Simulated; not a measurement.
# Simulated STM of Rh(100)-p(2x2)-Gd, top site, part 2 of 3

Aim: Tersoff-Hamann images and vacuum spectra of Rh(100)-p(2x2)-Gd, top site.

Plane-wave DFT, PBE, built-in PAW (the session's first sound run).

So far, work function, upper face (eV): step 2 (relaxation) 2.46.

### 3. Band densities for the images

This step: plane-wave DFT, PBE, built-in PAW; Tersoff-Hamann images.

In the Tersoff-Hamann model the current follows the density of the states between the Fermi level and the bias, at the tip's place. That density is a faint tail, so the mesh is dense, empty bands are added and converged tightly, and narrow windows give the spectrum.

Contents of input.yaml:

```yaml
crystal:
  lattice:
    - [5.374011537, 0.0, 0.0]
    - [0.0, 5.374011537, 0.0]
    - [0.0, 0.0, 26.1469371912]
  atoms:
    - { symbol: Rh, position: [0.25, 0.25, 0.3250858767] }
    - { symbol: Rh, position: [0.25, 0.75, 0.3250858767] }
    - { symbol: Rh, position: [0.75, 0.25, 0.3250858767] }
    - { symbol: Rh, position: [0.75, 0.75, 0.3250858767] }
    - { symbol: Rh, position: [0.0, 0.0, 0.3977521315] }
    - { symbol: Rh, position: [0.0, 0.5, 0.3977521315] }
    - { symbol: Rh, position: [0.5, 0.0, 0.3977521315] }
    - { symbol: Rh, position: [0.5, 0.5, 0.3977521315] }
    - { symbol: Rh, position: [0.2549870847, 0.2549870847, 0.4720488624] }
    - { symbol: Rh, position: [0.2549870847, 0.7450129153, 0.4720488624] }
    - { symbol: Rh, position: [0.7450129153, 0.2549870847, 0.4720488624] }
    - { symbol: Rh, position: [0.7450129153, 0.7450129153, 0.4720488624] }
    - { symbol: Rh, position: [0.0, 0.0, 0.5387690956] }
    - { symbol: Rh, position: [0.0, 0.5, 0.5469541768] }
    - { symbol: Rh, position: [0.5, 0.0, 0.5469541768] }
    - { symbol: Rh, position: [0.5, 0.5, 0.5463057511] }
    - { symbol: Gd, position: [0.0, 0.0, 0.6269042054], spin: 7.0 }
magnetization:
  spin_polarized: true
kpoints:
  mp_grid: { grid: [12, 12, 1] }
hamiltonian:
  xc: pbe
scf:
  occupations: { method: fermi_dirac, width: 0.05 }
  convergence: { dr2_threshold: 1.0e-09 }
  n_extra_bands: 33
efield:
  axis: 3
  dipole_correction: true
  ramp_position: 0.97
  ramp_width: 0.06
output:
  band_densities:
    - { e_range: [-0.05, 0] }
    - { e_range: [-0.4, 0] }
    - { e_range: [-1.2, 0] }
    - { e_range: [0, 0.05] }
    - { e_range: [0, 0.4] }
    - { e_range: [0, 1.2] }
    - { e_range: [-2.0, -1.8] }
    - { e_range: [-1.8, -1.6] }
    - { e_range: [-1.6, -1.4] }
    - { e_range: [-1.4, -1.2] }
    - { e_range: [-1.2, -1.0] }
    - { e_range: [-1.0, -0.8] }
    - { e_range: [-0.8, -0.6] }
    - { e_range: [-0.6, -0.4] }
    - { e_range: [-0.4, -0.2] }
    - { e_range: [-0.2, 0.0] }
    - { e_range: [0.0, 0.2] }
    - { e_range: [0.2, 0.4] }
    - { e_range: [0.4, 0.6] }
    - { e_range: [0.6, 0.8] }
    - { e_range: [0.8, 1.0] }
    - { e_range: [1.0, 1.2] }
    - { e_range: [1.2, 1.4] }
    - { e_range: [1.4, 1.6] }
    - { e_range: [1.6, 1.8] }
    - { e_range: [1.8, 2.0] }
  band_residual_tolerance: 0.0001
  dos: { projected: true, e_range: [-5, 4] }
  write_potential: true
  write_density: true
  volumetric_format: npy
```

Run with:

```
$ dft run input.yaml --threads 4 --pin off --max-ram 12288MiB --backend cpu --events-out ev --progress --plain --runs-dir out
```

Numbers of over 12 decimals in the logs are rounded to 6 here.

The log of the run:

```text
Warning: the band count 178 (scf.n_extra_bands) hosts the net moment |M| = 7.0000 μB (N_el = 290) but caps the reachable moment at 2·n_bands − N_el = 66.0000 μB, below the 179 bands that the automatic rule leaves for it — a moment growing past the seed, or the majority channel's smearing tail, pins there with fewer empty majority states than that count leaves; raise or omit scf.n_extra_bands unless the cap is intended
Gd: projections on atomic orbitals take those of the free atom [Kr 4d10] 4f7 5s2 5p6 5d1 6s2, of charge +0.00 (hamiltonian.pseudopotentials.projection_atoms); the dataset's partial waves leave at most 2.5e-4 of an orbital's norm unspanned inside its sphere
[...]
Crystal: 17 atoms, lattice volume = 755.124 Å³
Basis set: ecut = 420 eV, 14703 PW (Γ)
Bands: 178, of which v1, the nominal top of the filled ones, is band 145 counted from 1 (144 counted from 0)
Symmetry: 8 space group operations
k-points: 28 of 144
[...]
Starting moments: Σ|m| = 7 μB on 1 of 17 sites
[...]
SCF iter   1: F=—  HF=-111780.091350 eV  |F-HF|=—  |Δ(HF+E_count)|=         —  Δρ=2.91e-2 (↑2.83e-2 ↓2.91e-2)  dr2=4.06e1  dr2_m=1.67e-1  M=6.980 μB ∫|m|=7.055 μB  β_m=1.00  ethr=3.10e-3  p=0.000 e·Å  D=5.89e-8 V/Å  ΔV_dip=-0.00 eV  dr2_dipole=1.59e-1  V_vac-E_F(+/−)=5.87/5.87 eV  ⟨swp⟩=7.8  Hψ=41689  notcnv=0  defer=230
[...]
SCF iter  22: F=-111771.409308 eV  HF=-111771.409308 eV  |F-HF|=3.35e-10  |Δ(HF+E_count)|=  1.02e-10  Δρ=1.35e-7 (↑1.16e-7 ↓1.35e-7)  dr2=1.49e-10  dr2_m=7.44e-11  M=6.848 μB ∫|m|=7.475 μB  ethr=1.00e-12  p=0.426 e·Å  D=1.02e-1 V/Å  ΔV_dip=-2.67 eV  dr2_dipole=6.34e-12  V_vac-E_F(+/−)=2.43/5.10 eV  ⟨swp⟩=15.6  Hψ=36851  notcnv=0
SCF 1 converged in 22 iterations: F = -111771.409308 eV  dr2 = 1.49e-10
[...]
NSCF: frozen V_eff on 28 k-points
efield: sawtooth ramp at fractional position 0.9700 (kept from the solve that this one continues, or follows in the run), width 0.0600; the density the first Hamiltonian is built on has a dipole p = 0.426 e·Å; the dipole correction subtracts the counter field D = 1.02e-1 V/Å, which shifts the + side's vacuum level by -2.67 eV against the − side's; the planar-averaged density in the ramp window peaks in size at 9.2e-7 e/Å³
SCF converged after 22 iterations
Magnetization: 6.8480 μB (148.4240 up, 141.5760 down)
Absolute magnetization: 7.4733 μB (∫|ρ↑−ρ↓|, with the PAW one-centre terms)
[...]
Per-site moments (μB) at R_I (Å): [(-0.00338975, 1.108390), (-0.00338975, 1.108390), (-0.00338975, 1.108390), (-0.00338975, 1.108390), (-0.0038379, 1.108390), (0.00702145, 1.108390), (0.00702145, 1.108390), (0.00546947, 1.108390), (-0.025102, 1.075577), (-0.025102, 1.075577), (-0.025102, 1.075577), (-0.025102, 1.075577), (-0.032464, 0.950591), (-0.059466, 1.108412), (-0.059466, 1.108412), (-0.021022, 1.108412), (6.711353, 0.950591)]
Free energy (F): -111771.409308 eV
[...]
Internal energy: -111771.174165 eV  (E = F + TS)
E sigma→0 (E₀):  -111771.291737 eV
Entropy (-TS):   -0.235143 eV (-13.832 meV/atom)
Fermi energy:    4.606271 eV
Dipole field:    D = 0.102169 V/Å  (p = 0.426358 e·Å, saw-weighted, corrected)
Work function:   Φ+ = 2.4318 eV   Φ− = 5.1032 eV
[...]
--- Band table (eV; the first three rows and the last of 56) ---
  k-point 0 ↑: bands = [... 141 lower, 4.4973, 4.4973, 4.5540, 4.5540, 4.7326, 4.8915, 4.9813, 4.9813, ... 29 higher]
  k-point 1 ↑: bands = [... 141 lower, 4.5404, 4.5760, 4.5776, 4.6623, 4.7008, 4.8387, 4.8741, 4.9433, ... 29 higher]
  k-point 2 ↑: bands = [... 141 lower, 4.4895, 4.5699, 4.6546, 4.6556, 4.7391, 4.7773, 4.8054, 4.8843, ... 29 higher]
  k-point 27 ↓: bands = [... 141 lower, 4.1829, 4.1850, 4.1850, 4.2622, 4.3311, 4.3353, 4.3353, 5.0612, ... 29 higher]
--- Band densities, each state counted as filled ---
  window                                       electrons  max residual (eV)  cut levels
  e_range: [-0.05, 0]                0.652778 + 0.652778             2.1e-6           0
  e_range: [-0.4, 0]                 5.923611 + 6.145833             2.5e-6           0
  e_range: [-1.2, 0]               16.819444 + 17.000000             2.5e-6           0
  e_range: [0, 0.05]                 0.916667 + 0.791667             1.9e-6           0
  e_range: [0, 0.4]                  5.250000 + 5.236111             6.0e-6           0
  e_range: [0, 1.2]                13.027778 + 19.243056             2.2e-5           0
  e_range: [-2, -1.8]                2.111111 + 2.187500             1.9e-6           0
  e_range: [-1.8, -1.6]              2.763889 + 2.791667             2.2e-6           0
  e_range: [-1.6, -1.4]              3.701389 + 3.652778             1.9e-6           0
  e_range: [-1.4, -1.2]              2.722222 + 2.569444             2.0e-6           0
  e_range: [-1.2, -1]                2.361111 + 2.444444             2.1e-6           0
  e_range: [-1, -0.8]                3.152778 + 3.083333             1.9e-6           0
  e_range: [-0.8, -0.6]              2.729167 + 2.729167             2.0e-6           0
  e_range: [-0.6, -0.4]              2.652778 + 2.597222             2.0e-6           0
  e_range: [-0.4, -0.2]              2.930556 + 2.972222             2.0e-6           0
  e_range: [-0.2, 0]                 2.993056 + 3.173611             2.5e-6           0
  e_range: [0, 0.2]                  2.562500 + 2.548611             2.9e-6           0
  e_range: [0.2, 0.4]                2.687500 + 2.687500             6.0e-6           0
  e_range: [0.4, 0.6]                3.076389 + 7.222222             4.6e-5           0
  e_range: [0.6, 0.8]                2.513889 + 4.875000             4.0e-5           0
  e_range: [0.8, 1]                  1.194444 + 1.222222             9.4e-6           0
  e_range: [1, 1.2]                  0.993056 + 0.687500             1.4e-5           0
  e_range: [1.2, 1.4]                0.847222 + 0.756944             8.8e-6           0
  e_range: [1.4, 1.6]                0.881944 + 0.777778             4.9e-6           0
  e_range: [1.6, 1.8]                0.652778 + 0.951389             4.5e-6           0
  e_range: [1.8, 2]                  1.576389 + 0.597222             4.5e-6           0
```

Wall time 19 min (4 threads of Arm Neoverse V1, shared host); peak memory 8 GiB.

The column dr2 measures how far the density is from self-consistency, as an energy; F and HF (Harris–Foulkes) agree once it is small.

Numbers from this step:

```
energy at zero smearing        : -111771.2917 eV
total moment                   : 6.848 μB
work function, upper face      : 2.432 eV
work function, lower face      : 5.103 eV
dipole along the normal        : 0.4264 e·Å
decay constant at -0.05 V      : 0.7015 Å⁻¹
decay constant at -0.4 V       : 0.7781 Å⁻¹
decay constant at -1.2 V       : 0.8359 Å⁻¹
decay constant at +0.05 V      : 0.7851 Å⁻¹
decay constant at +0.4 V       : 0.7129 Å⁻¹
decay constant at +1.2 V       : 0.6013 Å⁻¹
step between the vacuum levels : -2.671 eV
```

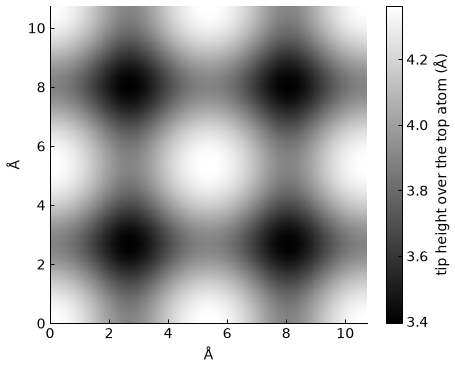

Tip height over the top atom over a1 and a2. Constant current at the density 9.917e-06 e/Å^3, sample bias +0.05 V. The cell is repeated, with its origin at the lower left corner.

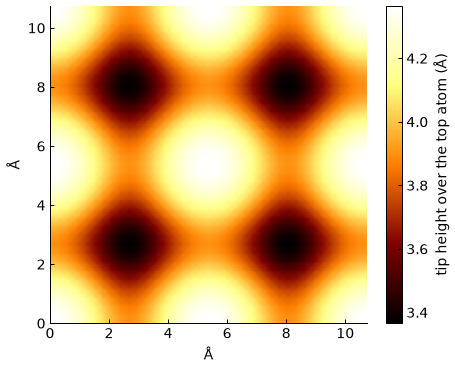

Tip height over the top atom over a1 and a2. Constant current at the density 1.151e-05 e/Å^3, sample bias +0.05 V, tip polarisation 0.4 along the up spin. The cell is repeated, with its origin at the lower left corner.

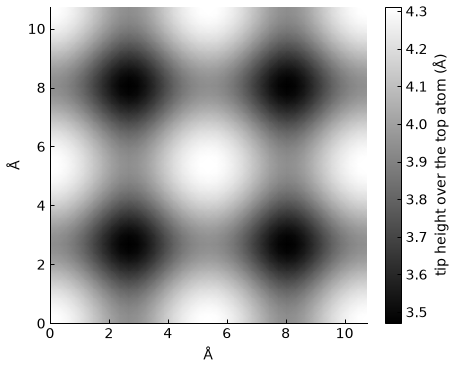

Tip height over the top atom over a1 and a2. Constant current at the density 1.289e-03 e/Å^3, sample bias +1.2 V. The cell is repeated, with its origin at the lower left corner.

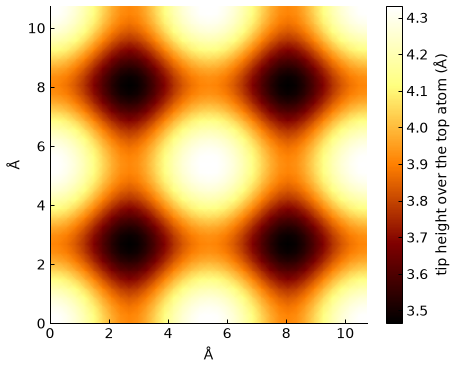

Tip height over the top atom over a1 and a2. Constant current at the density 5.882e-05 e/Å^3, sample bias -0.4 V. The cell is repeated, with its origin at the lower left corner.

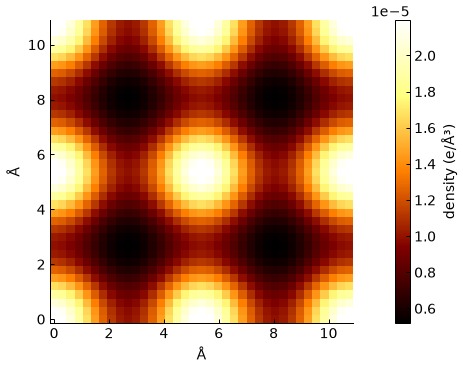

Density over a1 and a2. Constant height 4 Å over the top atom, sample bias +0.05 V, tip polarisation 0.4 along the up spin. The cell is repeated, with its origin at the lower left corner.

Table of local density of states 4 A over the top atom by energy, zero at the Fermi level; values in e/(Å³ eV):

| energy (eV) | mean over the cell | over Gd (atom 17) |
| --- | --- | --- |
| -1.90 | 1.0e-5 | 3.5e-5 |
| -1.70 | 4.5e-5 | 1.1e-4 |
| -1.50 | 7.1e-5 | 1.7e-4 |
| -1.30 | 6.2e-5 | 1.1e-4 |
| -1.10 | 3.9e-5 | 9.1e-5 |
| -0.90 | 8.9e-5 | 1.9e-4 |
| -0.70 | 4.4e-5 | 7.8e-5 |
| -0.50 | 7.1e-5 | 1.4e-4 |
| -0.30 | 1.4e-4 | 2.8e-4 |
| -0.10 | 1.5e-4 | 2.6e-4 |
| -0.03 | 1.8e-4 | 2.8e-4 |
| 0.03 | 2.0e-4 | 3.9e-4 |
| 0.10 | 2.6e-4 | 4.6e-4 |
| 0.30 | 3.8e-4 | 6.5e-4 |
| 0.50 | 5.4e-4 | 9.1e-4 |
| 0.70 | 0.00163 | 0.00275 |
| 0.90 | 0.00121 | 0.00180 |
| 1.10 | 0.00244 | 0.00352 |
| 1.30 | 0.00290 | 0.00372 |
| 1.50 | 0.00307 | 0.00421 |
| 1.70 | 0.00326 | 0.00504 |
| 1.90 | 0.00427 | 0.00888 |

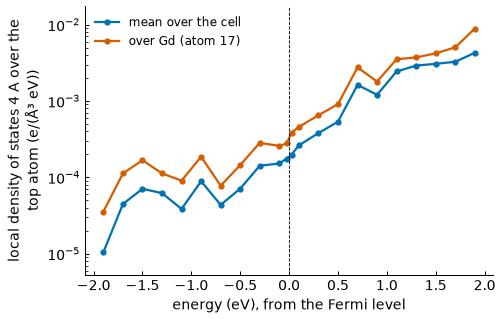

Local density of states 4 A over the top atom, plotted against energy.

Spin polarisation of the vacuum states at 4 A against energy, zero at the Fermi level:

```
energy (eV)  mean over the cell  over Gd (atom 17)
      -1.90               0.314              0.333
      -1.70               0.433              0.470
      -1.50               0.162              0.194
      -1.30              0.0954              0.184
      -1.10              0.0977              0.140
      -0.90               0.104              0.119
      -0.70               0.109              0.143
      -0.50               0.294              0.316
      -0.30               0.192              0.225
      -0.10               0.155              0.182
      -0.03               0.268              0.314
       0.03               0.402              0.407
       0.10               0.206              0.249
       0.30               0.276              0.303
       0.50               0.276              0.282
       0.70              0.0232            -0.0636
       0.90               0.101              0.106
       1.10               0.445              0.433
       1.30             -0.0774            -0.0913
       1.50              -0.254             -0.163
       1.70             -0.0823            0.00826
       1.90               0.264              0.533
```

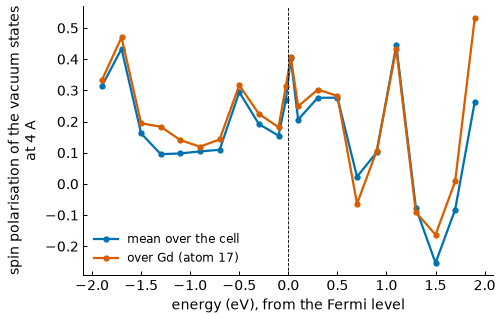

Spin polarisation of the vacuum states at 4 A, plotted against energy.

States from 0 to 0.05 eV. Table of planar mean of the window's density by height over the top atom:

| height over the top atom (Å) | planar mean of the window's density (e/Å³) |
| --- | --- |
| 1.50 | 2.7e-4 |
| 1.75 | 2.2e-4 |
| 2.00 | 1.7e-4 |
| 2.25 | 1.3e-4 |
| 2.50 | 9.1e-5 |
| 2.75 | 6.5e-5 |
| 3.00 | 4.5e-5 |
| 3.25 | 3.1e-5 |
| 3.50 | 2.2e-5 |
| 3.75 | 1.5e-5 |
| 4.00 | 9.9e-6 |
| 4.25 | 6.7e-6 |
| 4.50 | 4.5e-6 |
| 4.75 | 3.0e-6 |
| 5.00 | 2.0e-6 |
| 5.25 | 1.3e-6 |
| 5.50 | 8.5e-7 |
| 5.75 | 5.5e-7 |
| 6.00 | 3.6e-7 |
| 6.25 | 2.3e-7 |
| 6.50 | 1.5e-7 |
| 6.75 | 9.9e-8 |
| 7.00 | 6.4e-8 |
| 7.25 | 4.1e-8 |

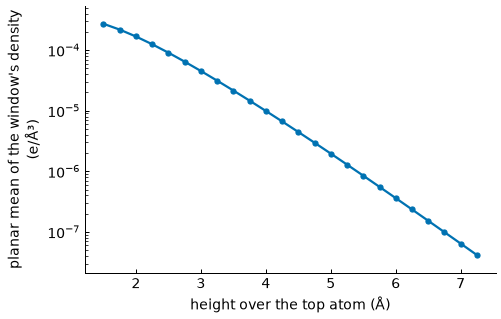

Planar mean of the window's density against height over the top atom.

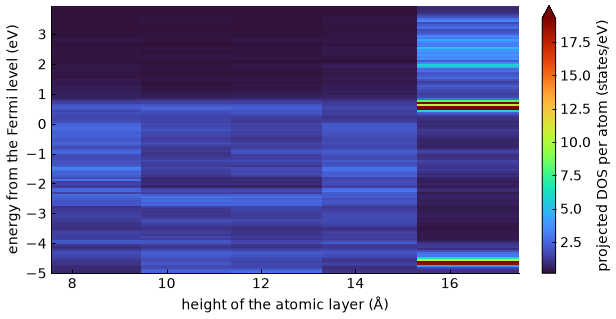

Projected DOS per atom over height of the atomic layer and energy from the Fermi level. Layers: Rh4 Rh4 Rh4 Rh4 Gd from below.

Site moment by atom:

| atom | site moment (μB) |
| --- | --- |
| Rh1 | 0.00 |
| Rh2 | 0.00 |
| Rh3 | 0.00 |
| Rh4 | 0.00 |
| Rh5 | 0.00 |
| Rh6 | 0.01 |
| Rh7 | 0.01 |
| Rh8 | 0.01 |
| Rh9 | -0.03 |
| Rh10 | -0.03 |
| Rh11 | -0.03 |
| Rh12 | -0.03 |
| Rh13 | -0.03 |
| Rh14 | -0.06 |
| Rh15 | -0.06 |
| Rh16 | -0.02 |
| Gd17 | 6.71 |

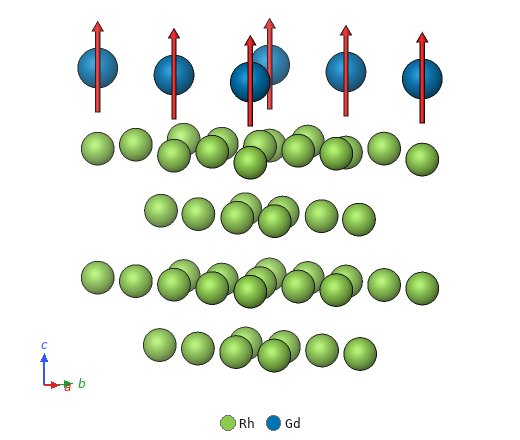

Site moment as arrows, the longest 6.71 μB. Up and down stand for the sign. Arrows give size and sign along the axis of quantisation, drawn up and down the page. 2×1×1 cells are drawn. Some periodic images of atoms are drawn too.

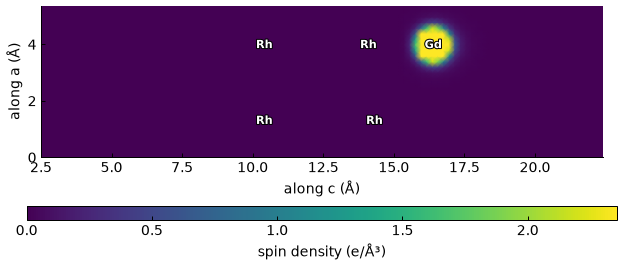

Spin density in the ca plane at fractional y = 0.000, with atoms of Rh and Gd within 0.2 Å of it. The map starts off the cell's origin, so that atoms lie inside it. The far vacuum is left out of the map.

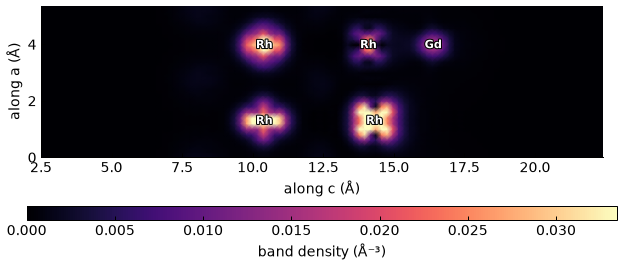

Band density in the ca plane at fractional y = 0.000, with atoms of Rh and Gd within 0.2 Å of it. The map starts off the cell's origin, so that atoms lie inside it. The far vacuum is left out of the map.

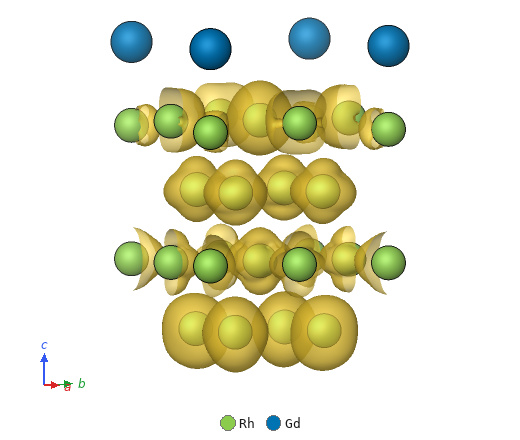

Surface of band density = 0.0074 Å⁻³, which holds about 70 % of the integral of its size.

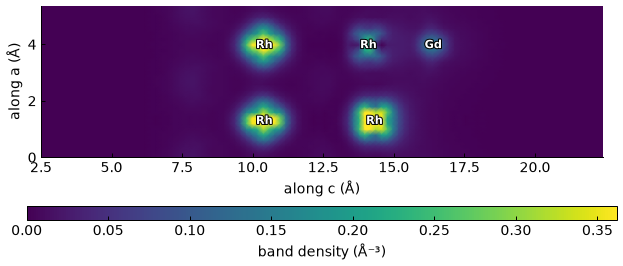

Band density in the ca plane at fractional y = 0.000, with atoms of Rh and Gd within 0.2 Å of it. The map starts off the cell's origin, so that atoms lie inside it. The far vacuum is left out of the map.

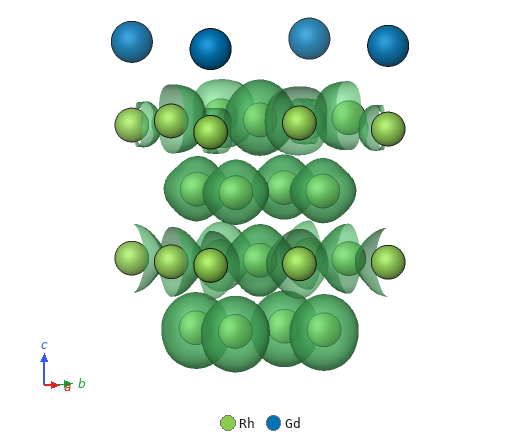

Surface of band density = 0.057 Å⁻³, which holds about 70 % of the integral of its size.

By hand: a state at energy E under a flat barrier decays with κ = 0.512 √(barrier in eV) Å⁻¹. For the window at +0.05 V the mean barrier is 2.43 − (+0.03) = 2.41 eV, so κ = 0.79 Å⁻¹ for states at the zone centre; the fit gives 0.79 Å⁻¹. The two agree.

Over the biases and setpoints the corrugation runs from 0.67 to 0.98 Å.

[end of part 2 of 3]

[Logs are printed without paths, hosts, clocks, repeated set-up lines and the standing remarks that a program may print on its own settings, such as how far it seeks lower states.]

[Hosts, paths, dates, database ids (printed as entryN), source tags and the programs' standing remarks are cut or masked in the printed files.]
